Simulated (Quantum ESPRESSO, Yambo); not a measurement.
# Quasiparticle gap of InSe (GaSe-type monolayer) in Yambo, part 2 of 2

Aim: the G0W0 gap of InSe (GaSe-type monolayer) on PBE, step by step.

Quantum ESPRESSO 7.5 and Yambo 5.3.0; PBE and many-body steps on it, plane waves. Known limits of the many-body steps: not at the basis limit; no spin-orbit coupling.

So far. Step 2 (Ground state): The gap is indirect, with the least direct gap 0.06 eV higher. Step 3 (Empty states on the mesh, 6×6×1 mesh, 123 bands): On this mesh the gap is 1.392 eV.

## (4) Conversion and set-up

This step: Yambo 5.3.0; conversion and set-up on PBE, plane waves, norm-conserving pseudopotentials.

The states are converted to the many-body program's format and the q mesh is built.

Started as:

```
(cd o/x.save; p2y > p2y.log; mv SAVE ../..); yambo > setup.log
```

What it wrote:

```text
 Yambo, version 5.3.0

 [02] CORE Variables Setup
 =========================

  [02.01] Unit cells
  ==================

  Cell kind             :  HCP
  Atoms in the cell     :  In  Se
  number of In atoms    :  2
  number of Se atoms    :  2

  List of atomic masses
  Mass of In    :  114.8200
  Mass of Se    :  78.97100

  List of atomic coordinates    : [cc]
  In1       : -0.32328E-09   4.4603       20.622      order 1
  In2       : -0.32328E-09   4.4603       15.283      order 2
  Se1       :   3.86274   2.23015  23.02802  order 3
  Se2       :   3.86274   2.23015  12.87678  order 4

  Alat factors          :   7.72547   6.69045  35.90480 [a.u.]
  Direct lattice volume :   1855.81    [a.u.]
  Direct lattice vectors:  A[ 1 ]  A[ 2 ]  A[ 3 ]
   A[ 1 ]:  1.000000 -0.000000  0.000000  [iru]
   7.725470 -0.000000  0.000000  [cc]
   A[ 2 ]: -0.500000  1.000000  0.000000  [iru]
  -3.862735  6.690454  0.000000  [cc]
   A[ 3 ]:  0.000000  0.000000  1.000000  [iru]
    0.00000   0.00000  35.90480  [cc]

  Recip. lattice volume :  0.133662 [a.u.]
  Recip. lattice vectors:  B[ 1 ]  B[ 2 ]  B[ 3 ]
   B[ 1 ]:  1.000000  0.500000  0.000000  [iku]
   0.813308  0.469563 -0.000000  [cc]
   B[ 2 ]:  0.000000  1.000000  0.000000  [iku]
   0.000000  0.939127 -0.000000  [cc]
   B[ 3 ]:  0.000000  0.000000  1.000000  [iku]
  -0.000000 -0.000000  0.174996  [cc]

  [02.02] Symmetries
  ==================

  Inversion symmetry    : yes
  Spatial inversion     : no
  Inversion index       :  13
  K-space Time-reversal : yes
  Magnetic symmetries   : no
  Time-reversal derived K-space symmetries:  13  24
  Group table correct   : yes
  Symmetries units      :  [cc]

   [S  1]:   1.0000       0.0000       0.0000     -0.71366E-16   1.0000       0.0000       0.0000       0.0000       1.0000
   [S  2]:  -1.0000       0.0000       0.0000      0.28245E-10   1.0000       0.0000       0.0000       0.0000      -1.0000
   [S  3]: -0.500000  0.866025  0.000000 -0.866025 -0.500000  0.000000  0.000000  0.000000  1.000000
[...]
[S  9]: -0.500000 -0.866025  0.000000  0.866025 -0.500000  0.000000  0.000000  0.000000 -1.000000
   [S 10]: -0.500000  0.866025  0.000000 -0.866025 -0.500000  0.000000  0.000000  0.000000 -1.000000
     [... 12 further rows ...]
   [S*23]: -0.500000 -0.866025 -0.000000 -0.866025  0.500000 -0.000000 -0.000000 -0.000000 -1.000000
   [S*24]: -0.500000  0.866025 -0.000000  0.866025  0.500000 -0.000000 -0.000000 -0.000000 -1.000000

  [02.03] Reciprocal space
  ========================

  nG shells         :   8121
  nG charge         :  265847
  nG WFs            :   38683
  nC WFs            :   33321
  G-vecs. in first 80 shells:  [ Number ]
     1    3    5    7    9   11   17   29   41
    43   55   67   69   81   83   95  107  109
   115  127  139  151  163  165  177  189  201
[...]
789   801   825   849   861   863   875   899
  ...
[...]
K/Q-points units:
  rlu = crystal or reduced units; cc = cartesian coordinates; iku = interal k-units

  K [1]          [rlu]:  0.000000  0.000000  0.000000
         WF components:   33321
  K [2]          [rlu]:  0.000000  0.166667  0.000000
         WF components:   33308
  K [3]          [rlu]:  0.000000  0.333333  0.000000
         WF components:   33214
  K [4]          [rlu]:  0.000000 -0.500000  0.000000
         WF components:   33210
  K [5]          [rlu]:  0.166667  0.166667  0.000000
         WF components:   33279
  K [6]          [rlu]:  0.166667  0.333333  0.000000
         WF components:   33200
  K [7]          [rlu]:  0.333333  0.333333  0.000000
         WF components:   33288

  [02.05] Energies & Occupations
  ==============================

  [X] === General ===
  [X] Electronic Temperature                        :  0.000000  0.000000 [eV K]
  [X] Bosonic    Temperature                        :  0.000000  0.000000 [eV K]
  [X] Finite Temperature mode                       : no
  [X] El. density                                   :  0.32727E+24 [cm-3]
  [X] Fermi Level                                   :  0.099046 [eV]

  [X] === Gaps and Widths ===
  [X] Conduction Band Min                           :  1.391946 [eV]
  [X] Valence Band Max                              :  0.000000 [eV]
  [X] Filled Bands                                  :   45
  [X] Empty Bands                                   :   46  123
  [X] Direct Gap                                    :  1.457287 [eV]
  [X] Direct Gap localized at k                     :  1
  [X] Indirect Gap                                  :  1.391946 [eV]
  [X] Indirect Gap between kpts                     :  2  1
  [X] Last valence band width                       :  1.072219 [eV]
  [X] 1st conduction band width                     :  1.446376 [eV]

  E @ K [1]:  [eV]
  -207.0672 -207.0672 -146.5589 -146.5589 -146.5589 -146.5589 -146.5145 -146.5145
[...]
occ @ K [1]
[...]
E @ K [2]:  [eV]
[...]
occ @ K [2]
[...]
E @ K [3]:  [eV]
[...]
occ @ K [3]
[...]
E @ K [4]:  [eV]
[...]
occ @ K [4]
[...]
E @ K [5]:  [eV]
[...]
occ @ K [5]
[...]
E @ K [6]:  [eV]
[...]
occ @ K [6]
[...]
E @ K [7]:  [eV]
[...]
occ @ K [7]
[...]
0.000000  0.000000  0.000000  0.000000  0.000000  0.000000  0.000000  0.000000
   0.000000  0.000000  0.000000  0.000000  0.000000  0.000000  0.000000  0.000000

 [03] Transferred momenta grid and indexing
 ==========================================

 IBZ Q-points                                      :   7
 BZ  Q-points                                      :   36

 K/Q-points units:
 rlu = crystal or reduced units; cc = cartesian coordinates; iku = interal k-units

 Q [1]          [rlu]:  0.000000  0.000000  0.000000
 Q [2]          [rlu]: -0.13734E-16  0.16667       0.0000
 Q [3]          [rlu]: -0.27469E-16  0.33333       0.0000
 Q [4]          [rlu]:  0.41203E-16 -0.50000       0.0000
 Q [5]          [rlu]:  0.166667  0.166667  0.000000
 Q [6]          [rlu]:  0.166667  0.333333  0.000000
 Q [7]          [rlu]:  0.333333  0.333333  0.000000

  [03.01] X indexes
  =================

   [03.01.01] Sigma indexes
   ========================

 [06] Game Over & Game summary
```

## (5) Screening and self-energy, 6×6×1 mesh, 123 bands, screening to 88.4 eV

Now the one-shot GW correction: screening in the RPA, then the self-energy of the levels asked for.

This step: G0W0 on PBE, plane waves, norm-conserving pseudopotentials.

The input, gw1.in:

```
HF_and_locXC
gw0
dyson
ppa
em1d
rim_cut
rim_w
RandQpts= 3000000
RandGvec= 100 RL
CUTGeo= "slab z"
RandGvecW= 9 RL
EXXRLvcs= 104 Ry
VXCRLvcs= 416 Ry
Chimod= "HARTREE"
% BndsRnXp
 1 | 123 |
%
NGsBlkXp= 6.5 Ry
% LongDrXp
 1 | 1 | 0 |
%
% GbndRnge
 1 | 123 |
%
DysSolver= "n"
ExtendOut
PPAPntXp= 27.21138 eV
% QPkrange
 2 | 2 | 44 | 47 |
 1 | 1 | 44 | 47 |
%
```

Started as:

```
OMP_NUM_THREADS=2 mpirun -n 2 yambo -F gw1.in -J gw1 -C gw1 > gw1.log
```

What it wrote:

```text
 Yambo, version 5.3.0

 [02] CORE Variables Setup
 =========================

  [... cell, symmetries and grids as in the set-up ...]

  [02.05] Energies & Occupations
  ==============================

  [X] === General ===
  [X] Electronic Temperature                        :  0.000000  0.000000 [eV K]
  [X] Bosonic    Temperature                        :  0.000000  0.000000 [eV K]
  [X] Finite Temperature mode                       : no
  [X] El. density                                   :  0.32727E+24 [cm-3]
  [X] Fermi Level                                   :  0.099046 [eV]

  [X] === Gaps and Widths ===
  [X] Conduction Band Min                           :  1.391946 [eV]
  [X] Valence Band Max                              :  0.000000 [eV]
  [X] Filled Bands                                  :   45
  [X] Empty Bands                                   :   46  123
  [X] Direct Gap                                    :  1.457287 [eV]
  [X] Direct Gap localized at k                     :  1
  [X] Indirect Gap                                  :  1.391946 [eV]
  [X] Indirect Gap between kpts                     :  2  1
  [X] Last valence band width                       :  1.072219 [eV]
  [X] 1st conduction band width                     :  1.446376 [eV]

 [03] Transferred momenta grid and indexing
 ==========================================

 IBZ Q-points                                      :   7
 BZ  Q-points                                      :   36

 K/Q-points units:
 rlu = crystal or reduced units; cc = cartesian coordinates; iku = interal k-units

 Q [1]          [rlu]:  0.000000  0.000000  0.000000
 Q [2]          [rlu]: -0.13734E-16  0.16667       0.0000
 Q [3]          [rlu]: -0.27469E-16  0.33333       0.0000
 Q [4]          [rlu]:  0.41203E-16 -0.50000       0.0000
 Q [5]          [rlu]:  0.166667  0.166667  0.000000
 Q [6]          [rlu]:  0.166667  0.333333  0.000000
 Q [7]          [rlu]:  0.333333  0.333333  0.000000

 [04] Coloumb potential Random Integration (RIM)
 ===============================================

 Performing RIM of v_slab

  [04.01] RIM initialization
  ==========================

  * Diagonal components only detected *

  8 x (sBL volume)        :  0.029703 [a.u.]
  sBZ random points       :  3000000
  Points outside the sBZ  :  24001124
  RL volume               :  0.133662 [a.u.]
  Integrated volume       :  0.133655 [a.u.]

  [04.02] RIM integrals
  =====================

  Gamma point sphere radius             :  0.036752 [a.u.]
  Points outside the sphere             :  2398760
  [Int_sBZ(q=0) 1/q^2]*(Vol_sBZ)^(-1/3) =:  7.586785
                                 should be <:  7.795600

  Summary of Coulomb integrals for non-metallic bands |Q|[au] RIM/Bare

  Q [1] 0.100000E-4 0.973214 * Q [2] 0.156521 1.047902
  Q [5] 0.271103 1.037376 * Q [3] 0.313042 1.030855
  Q [6] 0.414116 1.019614 * Q [4] 0.469563 1.015297
  Q [7] 0.542205 1.011755
  Non-periodic chartesian directions : none
  Optical renormalization            :  35.90480 [au]
  Polarizability dimension           : length

 [05] Coloumb potential CutOffslab
 =================================

 Cut directionsZ
 Slab Cutoff:Z
 Symmetry test passed : yes

 [06] Dipoles
 ============

  [06.01] Setup: observables and procedures
  =========================================

  [WARNING] [x,Vnl] slows the Dipoles computation. To neglect it rename the ns.kb_pp file

 [07] Dynamic Dielectric Matrix (PPA)
 ====================================

 [WR./gw1//ndb.pp]---------------------------------------------------------------
  Brillouin Zone Q/K grids (IBZ/BZ)                :    7   36    7   36
  RL vectors                                       :   38697 [WF]
  Coulomb cutoff potential                         : slab z
  Electronic Temperature                           :  0.000000 [K]
  Bosonic    Temperature                           :  0.000000 [K]
  PPA    diel. fun.  energies                      : Perdew, Burke & Ernzerhof(X)+Perdew, Burke & Ernzerhof(C)
  wavefunctions                                    : Perdew, Burke & Ernzerhof(X)+Perdew, Burke & Ernzerhof(C)
  Global Gauge                                     : length
  X matrix size                                    :   407
  X band range                                     :    1  123
  X e/h energy range                               : -1.000000 -1.000000 [eV]
  X Time ordering                                  : R
  X Hxc Kernel                                     : HARTREE
  X Drude frequency                                :  0.000000  0.000000
  X poles                                          :  100.0000 [o/o]
  RL vectors in the sum                            :   38697
  [r,Vnl] included                                 : yes
  Field direction                                  :  0.707107E-5  0.707107E-5   0.00000
  BZ energy Double Grid                            : no
  BZ energy DbGd points                            : 0
  BZ Q point size factor                           : -1.000000
  X Optical Averaged directions                    : none

 [08] Local Exchange-Correlation + Non-Local Fock
 ================================================

 [VXC] Plane waves :  265847
 [EXS] Plane waves :   33345

 QP @ state[ 1 ] K range:  1  2
 QP @ state[ 1 ] b range:   44   47

 [xc] Functional : Perdew, Burke & Ernzerhof(X)+Perdew, Burke & Ernzerhof(C)
 [xc] LIBXC used to calculate xc functional
  PP Number of Atomic Species                      :  2
  NLCC RL compoments                               :  265847
  PP Number of Atomic Species                      :  2
  NLCC RL compoments                               :  265847

 [xc] E_xc :  -83.40820 [Ha]
      E_xc :  -166.8164 [Ry]

  Local XC kind (lXC) : Perdew, Burke & Ernzerhof(X)+Perdew, Burke & Ernzerhof(C)
  Non-Local XC kind (nlXC) : Hartree-Fock

  Corrections @ K [1] :  [eV]
 <44|nlXC|44> = -16.75955  0.36629E-17 <44|lXC|44> = -14.50830 -0.18882E-15
 <45|nlXC|45> = -14.45787 -0.11918E-17 <45|lXC|45> = -12.50036  0.000000
 <46|nlXC|46> = -9.127889 -0.49273E-17 <46|lXC|46> = -12.19306  0.94408E-16
 <47|nlXC|47> = -7.317004  0.23817E-18 <47|lXC|47> = -11.04276  0.000000

  Corrections @ K [2] :  [eV]
 <44|nlXC|44> = -16.58451 -0.97404E-17 <44|lXC|44> = -14.22590  0.18882E-15
 <45|nlXC|45> = -14.70090 -0.99646E-18 <45|lXC|45> = -12.75102  0.000000
 <46|nlXC|46> = -9.751114  0.13231E-17 <46|lXC|46> = -13.22551 -0.18882E-15
 <47|nlXC|47> = -6.725850  0.11052E-17 <47|lXC|47> = -10.66270  0.37763E-15

 [09] Dyson equation: Newton solver
 ==================================

  [09.01] RIM-W interpolation
  ===========================

  [WARNING] RIM-W works only for 2D semiconductors with slab cutoff
  Found compatible q grid: 2D
  q_min[ 1 ]:  0.16667      0.48422E-11   0.0000     [rlu]
   0.166667  0.083333  0.000000 [iku]
  q_min[ 2 ]:  0.13734E-16  0.16667       0.0000     [rlu]
   0.13734E-16  0.16667       0.0000     [iku]
  G-vectors :   9
  G-vectors loaded:   63
  Number of interpolated frequencies:  2

  Evaluating coefficients q = 0
  Evaluating coefficients q = 0

  [09.02] RIM-W integrals
  =======================

  8 x (sBL volume)        :  0.029703 [a.u.]
  sBZ random points       :  3000000
  Points outside the sBZ  :  24001124
  RL volume               :  0.133662 [a.u.]
  Integrated volume       :  0.133655 [a.u.]

  [09.03] RIM integrals
  =====================

  Comparison between head Wc = W - v averages: < Wc > [au] RIM-W/RIM

   < -Wc [Q = 1] > 0.274956E-1 0.324914E-4 * < -Wc [Q = 2] > 0.004409 0.004249
   < -Wc [Q = 3] > 0.828696E-3 0.814533E-3 * < -Wc [Q = 4] > 0.289015E-3 0.286168E-3
   < -Wc [Q = 5] > 0.001196 0.001173 * < -Wc [Q = 6] > 0.408870E-3 0.405265E-3
   < -Wc [Q = 7] > 0.199982E-3 0.199043E-3

  Comparison between head Wc = W - v averages: < Wc > [au] RIM-W/RIM

   < -Wc [G = 1,G`=0] > 0.274956E-1 0.324914E-4 * < -Wc [G = 2,G`=0] >-0.001768 0.000000
   < -Wc [G = 3,G`=0] >-0.001768 0.000000 * < -Wc [G = 4,G`=0] >-0.798131E-4  0.00000
   < -Wc [G = 5,G`=0] >-0.798131E-4  0.00000 * < -Wc [G = 6,G`=0] > 0.180376E-3  0.00000
   < -Wc [G = 7,G`=0] > 0.180376E-3  0.00000 * < -Wc [G = 8,G`=0] >-0.138792E-4  0.00000
   < -Wc [G = 9,G`=0] >-0.138792E-4  0.00000

 [10] G0W0 (W PPA)
 =================

 [  GW  ] Bands range     :    1  123
 [GW/PPA] G damping       :  0.100000 [eV]

 QP @ state[ 1 ] K range:  1  2
 QP @ state[ 1 ] b range:   44   47

  Sc/G bands                                       :    1  123
  Sc/G damping                                     :  0.100000 ev
  Sc bands terminator                              : no
  Sx RL components                                 :   33345

  QP @ state[ 1 ] K range                          :  1  2
  QP @ state[ 1 ] b range                          :   44   47
  GF energies kind                                 : Perdew, Burke & Ernzerhof(X)+Perdew, Burke & Ernzerhof(C)
  GF WF`s kind                                     : Perdew, Burke & Ernzerhof(X)+Perdew, Burke & Ernzerhof(C)
  Xs energies kind                                 : Perdew, Burke & Ernzerhof(X)+Perdew, Burke & Ernzerhof(C)
  Xs WF`s kind                                     : Perdew, Burke & Ernzerhof(X)+Perdew, Burke & Ernzerhof(C)

 [14] Game Over & Game summary
```

This step gave:

- G0W0 gap on the points computed: 2.729 eV
- starting gap on the mesh: 1.392 eV
- k of the valence top: 0, 0.1667, 0
- k of the conduction bottom: 0, 0, 0
- least direct G0W0 gap on the computed points: 2.816 eV
- Z at the valence top: 0.7724
- Z at the conduction bottom: 0.7875

The gap on the mesh goes from 1.39 eV to 2.73 eV, a correction of +1.34 eV.

Limits: finite bands, cutoff and mesh; no spin-orbit coupling. v1 is the top filled band, c1 the lowest empty one. Levels before and after the correction, in eV, zero at the valence-band top of each column:

```tsv
	conduction bottom	valence top
Kohn-Sham	1.39	0.00
G0W0	2.73	0.00
```

```tsv
	level	energy (eV)
Kohn-Sham	Γ v2	-0.524
Kohn-Sham	Γ v1	-0.065
Kohn-Sham	Γ c1	1.392
Kohn-Sham	Γ c2	2.607
Kohn-Sham	(0 0.167 0) v2	-0.782
Kohn-Sham	(0 0.167 0) v1	0.000
Kohn-Sham	(0 0.167 0) c1	2.303
Kohn-Sham	(0 0.167 0) c2	3.313
G0W0	Γ v2	-0.371
G0W0	Γ v1	-0.087
G0W0	Γ c1	2.729
G0W0	Γ c2	3.889
G0W0	(0 0.167 0) v2	-0.675
G0W0	(0 0.167 0) v1	0.000
G0W0	(0 0.167 0) c1	3.846
G0W0	(0 0.167 0) c2	4.610
```

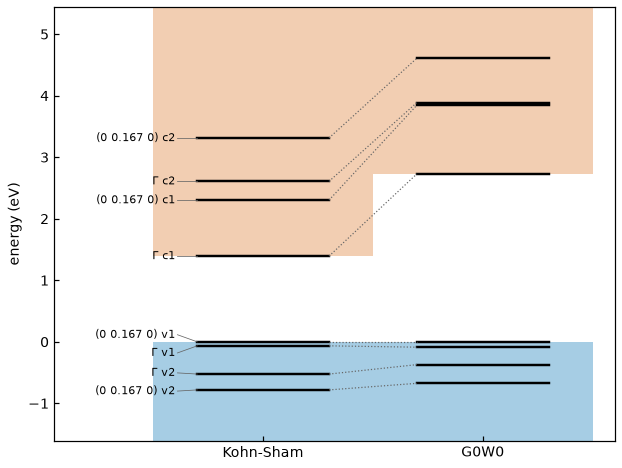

Levels before and after the correction. Shaded: valence and conduction bands.

## (6) Where the time went

Times are wall times on the hardware named with each run, good to a factor of about two.

```tsv
step	time	memory (GiB)
ground state	2.3 min	1.7
empty states on the mesh	95 s	1.9
```

## (7) Results

| Quantity | Value |
| --- | --- |
| PBE gap | 1.39 eV, indirect |
| G0W0 gap on the mesh | 2.73 eV |
| GW settings | 6×6×1 mesh, 123 bands, screening to 88.4 eV, Godby-Needs plasmon pole |
| known limits | not at the basis limit; no spin-orbit coupling |

**Reading.** G0W0 moves the gap on the mesh from 1.39 eV to 2.73 eV (+1.34 eV), with Z of 0.77 and 0.79 at the edges. Only 2 of the mesh's irreducible points were corrected, so a valley elsewhere could overtake. The dearest step here is «screening and self-energy». Against experiment, by G0W0@PBE: the direct gap of 2.82 eV lies −0.02 eV from the measured 2.84 ± 0.05 eV (exciton, 300 K, 2019). An exciton line or allowed optical edge lies below the quasiparticle gap by the binding energy; a forbidden edge can push the onset above it. The computed sheet is free-standing; a substrate or cover screens it further and lowers both gap and binding, while the exciton line moves little. The calculation has static nuclei and no excitons; a measured gap holds zero-point and thermal motion, which mostly lowers it. Bands and cutoff are finite, so the gap is not at the basis limit. The miss can reach some tenths of an eV and take either sign; the mesh is an error of its own. In the G0W0 run levels were corrected at 2 k points alone, so a gap called «on the mesh» is the least over those, and an edge elsewhere would be missed. The many-body steps are scalar-relativistic: spin-orbit coupling is not in them.

[Paths, hosts, dates, memory and timing lines, banners, echoed tables and standing remarks are left out of the program output.]

[Logs are printed without paths, hosts, clocks, repeated set-up lines and the standing remarks that a program may print on its own settings, such as how far it seeks lower states.]

[Runs of the session that timed out or met a known fault of the program may be left out.]

[Hosts, paths, dates, database ids (printed as entryN), source tags and the programs' standing remarks are cut or masked in the printed files.]
